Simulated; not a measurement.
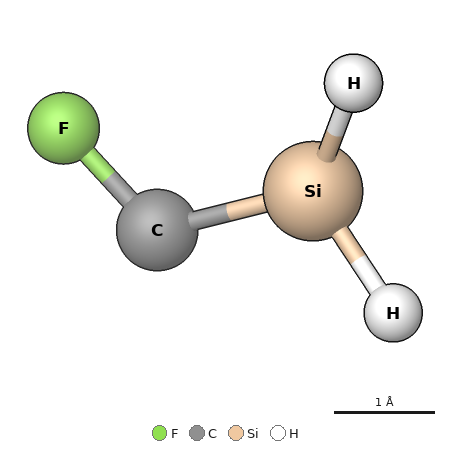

Rendered structure (ball-and-stick style).

Charge −1, singlet. Computed geometry: PBE0-D4/def2-TZVPD optimisation. No frequency run is at hand to confirm it as a minimum.

Count the atoms of each element.

CH2FSi(-), 5 atoms: 1 carbon, 2 hydrogen, 1 fluorine and 1 silicon.

How many bonds of each kind are drawn?

2 Si–H, 1 C–F, 1 C–Si. Sticks follow a distance rule.

Give the symmetry (Schoenflies symbol).

C1.

How many atoms are distinct by symmetry?

5: 1 F, 1 C, 1 Si, 1 H, 1 H.

The PBE0-D4/def2-TZVPD run behind this (5 atoms in its input) took 42 s of wall time on 2 threads of Arm Neoverse V1. The host was shared, and the program was a development build.
